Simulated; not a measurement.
C$_{2}$H$_{7}$AlFO: geometry relaxation (part 1 of 3)

C$_{2}$H$_{7}$AlFO, multiplicity 2, computed with UKS PBE0-D4/def2-SVP.

The run did not end well. The input holds or restrains some coordinates. It belongs to a series of runs on one base structure; here: pulled along the bonds that form and break, towards end A.

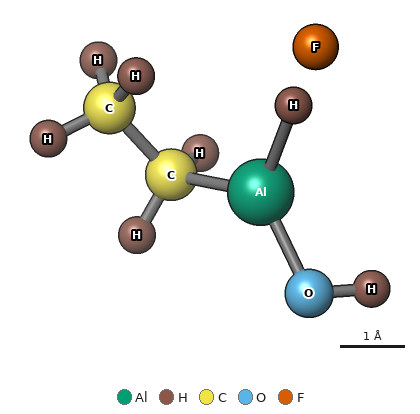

Fig. 1: The starting structure (ball-and-stick view, seen at a tilt). Sticks mark near contacts.

Input file:
```yaml
crystal:
  periodic: [false, false, false]
  atoms:
    - { symbol: Al, position_ang: [0.0, 0.0, 0.0] }
    - { symbol: H, position_ang: [0.0, 0.0, 1.81] }
    - { symbol: C, position_ang: [1.706, 0.0, -0.985] }
    - { symbol: H, position_ang: [2.0356, -1.0462, -1.1552] }
    - { symbol: H, position_ang: [1.5695, 0.508, -1.9624] }
    - { symbol: C, position_ang: [2.7598, 0.7369, -0.1745] }
    - { symbol: H, position_ang: [3.6837, 0.1238, -0.1234] }
    - { symbol: H, position_ang: [2.9879, 1.7088, -0.6598] }
    - { symbol: H, position_ang: [2.3786, 0.9171, 0.8522] }
    - { symbol: O, position_ang: [-1.5415, 0.0, -0.89] }
    - { symbol: H, position_ang: [-2.0512, -0.8467, -0.6815] }
    - { symbol: F, position_ang: [0.0, 0.0, 3.03] }
magnetization:
  spin_polarized: true
  initial_magnetization: 1
basis:
  gaussian: { orbitals: def2-SVP }
hamiltonian:
  xc: pbe0
  dispersion: d4
relax:
  f_tol: 0.15
  max_steps: 25
  restrain:
    - { distance: [1, 11], at: 2.12, k: 30.0 }
    - { distance: [0, 1], at: 1.56, k: 30.0 }
output:
  orbitals: {}
```

Launch command:
```bash
dft run input.yaml --threads 4 --pin off --max-ram 5120MiB --backend cpu --events-out ev --progress --plain --runs-dir out
```

The program's output:
```
The last accepted step is kept in [file] (removed where the run ends without a failure and the disk answers)
Engine: dft, aarch64-unknown-linux-gnu
Functional definition: PBE0
  parameter a = 0.25
  parameter kappa = 0.804
  parameter beta = 0.06672455060314922
  exchange = (1 - a)*pbe_x(kappa = kappa, mu = beta*pi^2/3) + a*exact_x
  correlation = pbe_c(beta = beta)
1162 factors; integrals over basis functions are off by at most 4.0e-4 eV
mean field evaluation 1: about -13518.4783 eV, gradient 5.2e1 eV
mean field evaluation 2: about -13495.1835 eV, gradient 9.0e1 eV
mean field evaluation 4: about -13529.8931 eV, gradient 4.8e0 eV
mean field evaluation 8: about -13530.0130 eV, gradient 2.3e-1 eV
mean field evaluation 16: about -13530.0134 eV, gradient 2.4e-4 eV
mean field -13530.01339583 eV, -497.2188213245 hartree, gradient 5.1e-5 eV, S^2 0.756659; 0 other end points of the search recorded, 0 dependent functions left out
the calculation of the forces begins
reference -13530.01342701 eV, -497.2188224701 hartree; 25, 24 occupied and 84, 85 virtual orbitals, 1162 factors
relax step   1: F+E_penalty+E_count = -13530.16622235 eV  Δ(F+E_penalty+E_count) = +0.000e0 eV  max|allowed force component| = 2.990e0 eV/Å  E_restraint = 13.08750000 eV  max|allowed force component, restraints' pulls added| = 3.151e1 eV/Å  Δτ_max = 0.0000 Å  (32 SCF iters, accepted)
  distance H 1 - F 11 = 1.2200 Å
  distance Al 0 - H 1 = 1.8100 Å
these checks for a lower state are left out or cut short: starts, cluster_reference, orbital_swaps, neighbouring_geometries, increment
1162 factors; integrals over basis functions are off by at most 7.8e-4 eV
mean field -13529.44328169 eV, -497.1978700159 hartree, gradient 1.8e-5 eV, S^2 0.757231; 0 other end points of the search recorded, 0 dependent functions left out
[... from here on the field's lines of each further geometry are left out, up to the last ...]
relax step   2: F+E_penalty+E_count = -13529.59120841 eV  Δ(F+E_penalty+E_count) = +5.750e-1 eV  max|allowed force component| = 1.499e0 eV/Å  E_restraint = 4.60519699 eV  max|allowed force component, restraints' pulls added| = 1.686e1 eV/Å  Δτ_max = 0.1917 Å  (43 SCF iters, accepted)
relax step   3: F+E_penalty+E_count = -13529.26072998 eV  Δ(F+E_penalty+E_count) = +3.305e-1 eV  max|allowed force component| = 2.059e0 eV/Å  E_restraint = 0.61266661 eV  max|allowed force component, restraints' pulls added| = 5.227e0 eV/Å  Δτ_max = 0.1983 Å  (47 SCF iters, accepted)
relax step   4: F+E_penalty+E_count = -13529.24179631 eV  Δ(F+E_penalty+E_count) = +1.893e-2 eV  max|allowed force component| = 1.813e0 eV/Å  E_restraint = 0.00446603 eV  max|allowed force component, restraints' pulls added| = 1.813e0 eV/Å  Δτ_max = 0.1947 Å  (69 SCF iters, accepted)
relax step   5: F+E_penalty+E_count = -13529.37744782 eV  Δ(F+E_penalty+E_count) = -1.357e-1 eV  max|allowed force component| = 9.480e-1 eV/Å  E_restraint = 0.00485016 eV  max|allowed force component, restraints' pulls added| = 7.008e-1 eV/Å  Δτ_max = 0.2000 Å  (60 SCF iters, accepted)
relax step   6: F+E_penalty+E_count = -13529.46412411 eV  Δ(F+E_penalty+E_count) = -8.668e-2 eV  max|allowed force component| = 9.335e-1 eV/Å  E_restraint = 0.00707061 eV  max|allowed force component, restraints' pulls added| = 3.978e-1 eV/Å  Δτ_max = 0.2000 Å  (64 SCF iters, accepted)
relax step   7: F+E_penalty+E_count = -13529.50582164 eV  Δ(F+E_penalty+E_count) = -4.170e-2 eV  max|allowed force component| = 9.499e-1 eV/Å  E_restraint = 0.00349839 eV  max|allowed force component, restraints' pulls added| = 5.589e-1 eV/Å  Δτ_max = 0.1998 Å  (68 SCF iters, accepted)
relax step   8: F+E_penalty+E_count = -13529.52458560 eV  Δ(F+E_penalty+E_count) = -1.876e-2 eV  max|allowed force component| = 1.163e0 eV/Å  E_restraint = 0.01653591 eV  max|allowed force component, restraints' pulls added| = 1.163e0 eV/Å  Δτ_max = 0.1634 Å  (54 SCF iters, accepted)
relax step   9: F+E_penalty+E_count = -13529.54926285 eV  Δ(F+E_penalty+E_count) = -2.468e-2 eV  max|allowed force component| = 9.514e-1 eV/Å  E_restraint = 0.00343147 eV  max|allowed force component, restraints' pulls added| = 6.150e-1 eV/Å  Δτ_max = 0.1454 Å  (104 SCF iters, accepted)
relax step  10: F+E_penalty+E_count = -13529.59729856 eV  Δ(F+E_penalty+E_count) = -4.804e-2 eV  max|allowed force component| = 1.004e0 eV/Å  E_restraint = 0.00292056 eV  max|allowed force component, restraints' pulls added| = 6.017e-1 eV/Å  Δτ_max = 0.1932 Å  (83 SCF iters, accepted)
relax step  11: F+E_penalty+E_count = -13529.66613391 eV  Δ(F+E_penalty+E_count) = -6.884e-2 eV  max|allowed force component| = 9.029e-1 eV/Å  E_restraint = 0.01070520 eV  max|allowed force component, restraints' pulls added| = 5.644e-1 eV/Å  Δτ_max = 0.1950 Å  (57 SCF iters, accepted)
relax step  12: F+E_penalty+E_count = -13529.76868734 eV  Δ(F+E_penalty+E_count) = -1.026e-1 eV  max|allowed force component| = 1.057e0 eV/Å  E_restraint = 0.03177814 eV  max|allowed force component, restraints' pulls added| = 3.696e-1 eV/Å  Δτ_max = 0.1902 Å  (51 SCF iters, accepted)
relax step  13: F+E_penalty+E_count = -13529.83048110 eV  Δ(F+E_penalty+E_count) = -6.179e-2 eV  max|allowed force component| = 9.906e-1 eV/Å  E_restraint = 0.05218881 eV  max|allowed force component, restraints' pulls added| = 1.846e0 eV/Å  Δτ_max = 0.1962 Å  (52 SCF iters, accepted)
relax step  14: F+E_penalty+E_count = -13530.06410959 eV  Δ(F+E_penalty+E_count) = -2.336e-1 eV  max|allowed force component| = 1.437e0 eV/Å  E_restraint = 0.02922311 eV  max|allowed force component, restraints' pulls added| = 1.476e0 eV/Å  Δτ_max = 0.1912 Å  (46 SCF iters, accepted)
relax step  15: F+E_penalty+E_count = -13530.46296326 eV  Δ(F+E_penalty+E_count) = -3.989e-1 eV  max|allowed force component| = 2.132e0 eV/Å  E_restraint = 0.05537180 eV  max|allowed force component, restraints' pulls added| = 2.012e0 eV/Å  Δτ_max = 0.1952 Å  (48 SCF iters, accepted)
relax step  16: F+E_penalty+E_count = -13531.11428624 eV  Δ(F+E_penalty+E_count) = -6.513e-1 eV  max|allowed force component| = 2.757e0 eV/Å  E_restraint = 0.09513856 eV  max|allowed force component, restraints' pulls added| = 3.248e0 eV/Å  Δτ_max = 0.1949 Å  (43 SCF iters, accepted)
relax step  17: F+E_penalty+E_count = -13531.76797506 eV  Δ(F+E_penalty+E_count) = -6.537e-1 eV  max|allowed force component| = 2.347e0 eV/Å  E_restraint = 0.14166377 eV  max|allowed force component, restraints' pulls added| = 3.513e0 eV/Å  Δτ_max = 0.1968 Å  (38 SCF iters, accepted)
relax step  18: F+E_penalty+E_count = -13531.71390635 eV  Δ(F+E_penalty+E_count) = +5.407e-2 eV  max|allowed force component| = 6.157e0 eV/Å  E_restraint = 0.06682221 eV  max|allowed force component, restraints' pulls added| = 5.985e0 eV/Å  Δτ_max = 0.1949 Å  (40 SCF iters, accepted)
relax step  19: F+E_penalty+E_count = -13532.20433726 eV  Δ(F+E_penalty+E_count) = -4.904e-1 eV  max|allowed force component| = 1.435e0 eV/Å  E_restraint = 0.06336365 eV  max|allowed force component, restraints' pulls added| = 9.786e-1 eV/Å  Δτ_max = 0.1953 Å  (37 SCF iters, accepted)
relax step  20: F+E_penalty+E_count = -13532.31789576 eV  Δ(F+E_penalty+E_count) = -1.136e-1 eV  max|allowed force component| = 1.345e0 eV/Å  E_restraint = 0.04969743 eV  max|allowed force component, restraints' pulls added| = 8.990e-1 eV/Å  Δτ_max = 0.2000 Å  (35 SCF iters, accepted)
relax step  21: F+E_penalty+E_count = -13532.41505170 eV  Δ(F+E_penalty+E_count) = -9.716e-2 eV  max|allowed force component| = 1.341e0 eV/Å  E_restraint = 0.03051983 eV  max|allowed force component, restraints' pulls added| = 5.674e-1 eV/Å  Δτ_max = 0.2000 Å  (34 SCF iters, accepted)
relax step  22: F+E_penalty+E_count = -13532.46232448 eV  Δ(F+E_penalty+E_count) = -4.727e-2 eV  max|allowed force component| = 1.238e0 eV/Å  E_restraint = 0.06936194 eV  max|allowed force component, restraints' pulls added| = 1.247e0 eV/Å  Δτ_max = 0.1853 Å  (33 SCF iters, accepted)
relax step  23: F+E_penalty+E_count = -13532.43318212 eV  Δ(F+E_penalty+E_count) = +2.914e-2 eV  max|allowed force component| = 1.486e0 eV/Å  E_restraint = 0.01697861 eV  max|allowed force component, restraints' pulls added| = 6.391e-1 eV/Å  Δτ_max = 0.0598 Å  (33 SCF iters, accepted)
the calculation of the forces begins
reference -13532.28081000 eV, -497.3021472580 hartree; 25, 24 occupied and 84, 85 virtual orbitals, 1162 factors
relax step  24: F+E_penalty+E_count = -13532.44877728 eV  Δ(F+E_penalty+E_count) = -1.560e-2 eV  max|allowed force component| = 1.522e0 eV/Å  E_restraint = 0.03929505 eV  max|allowed force component, restraints' pulls added| = 7.455e-1 eV/Å  Δτ_max = 0.1290 Å  (34 SCF iters, rejected (line search))
  distance H 1 - F 11 = 2.1711 Å
  distance Al 0 - H 1 = 1.5636 Å
these checks for a lower state are left out or cut short: starts, cluster_reference, orbital_swaps, neighbouring_geometries, increment
1162 factors; integrals over basis functions are off by at most 4.6e-4 eV
mean field -13532.30480414 eV, -497.3030290266 hartree, gradient 1.2e-5 eV, S^2 0.757535; 0 other end points of the search recorded, 0 dependent functions left out
the calculation of the forces begins
reference -13532.30483731 eV, -497.3030302454 hartree; 25, 24 occupied and 84, 85 virtual orbitals, 1162 factors
relax step  25: F+E_penalty+E_count = -13532.47432758 eV  Δ(F+E_penalty+E_count) = -4.115e-2 eV  max|allowed force component| = 1.336e0 eV/Å  E_restraint = 0.03808729 eV  max|allowed force component, restraints' pulls added| = 3.407e-1 eV/Å  Δτ_max = 0.0614 Å  (35 SCF iters, accepted)
  distance H 1 - F 11 = 2.1703 Å
  distance Al 0 - H 1 = 1.5634 Å
```

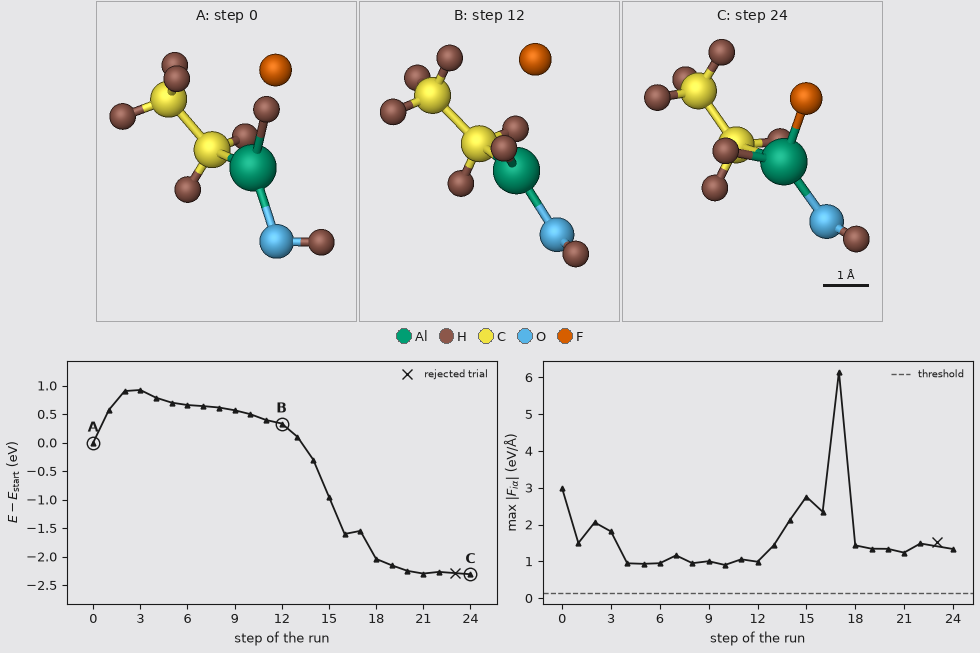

Fig. 2: Frames of the restrained relaxation (ball-and-stick view, seen at a tilt) above the curves, on which the letters mark them (the first geometry is step 0 here and step 1 in the log).

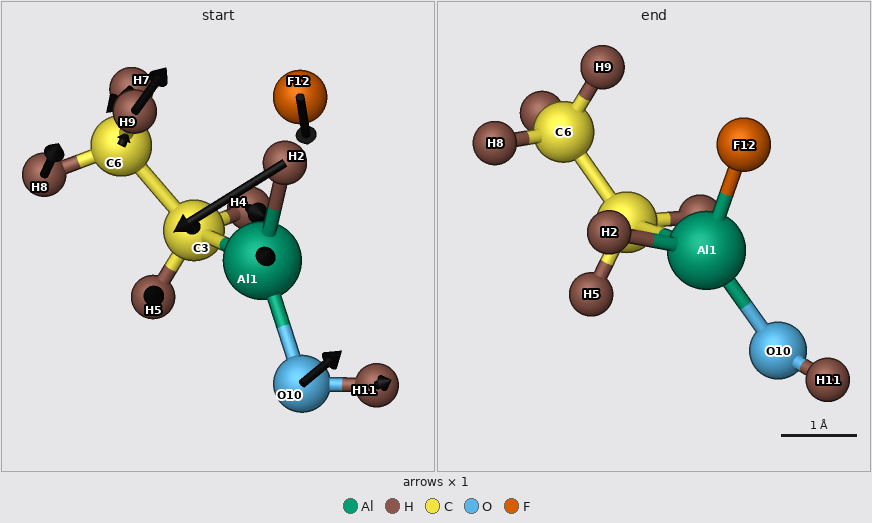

Fig. 3: Before (left) and after (right) the restrained relaxation, at one scale (ball-and-stick view, seen at a tilt). The black arrows give the displacements, at true length. The relaxation stopped without meeting its thresholds, so the last structure isn't shown to be converged. After 24 geometry steps the energy has fallen by 2.308 eV. The largest force component goes from 3 to 1.3 eV/Å. The line search rejected the trial step at point 23 (counted from 0) and went back. The largest move after the best rigid fit is that of H2, 1.77 Å. Largest moves by element: H 1.77 Å, F 1.18 Å, O 0.78 Å, Al 0.40 Å, C 0.25 Å. Distances before and after: Al1–F12 3.030 → 1.656 Å, Al1–H2 1.810 → 1.563 Å, Al1–C3 1.970 → 2.158 Å, Al1–O10 1.780 → 1.697 Å. New bonds form: Al1–F12 (3.03 → 1.66 Å). Among the angles that change: H2–Al1–C3 120.0° → 89.8°, Al1–C3–H4 109.5° → 86.5°, Al1–O10–H11 109.5° → 126.8°. (Atoms are counted from 1 in the order of the input.)

The PBE0-D4/def2-SVP relaxation behind this (12 atoms in its input) lasted 59 s of wall time on 4 threads of Arm Neoverse V2, with a peak memory of 0.33 GiB. The host was shared with other jobs. The program was a development build.
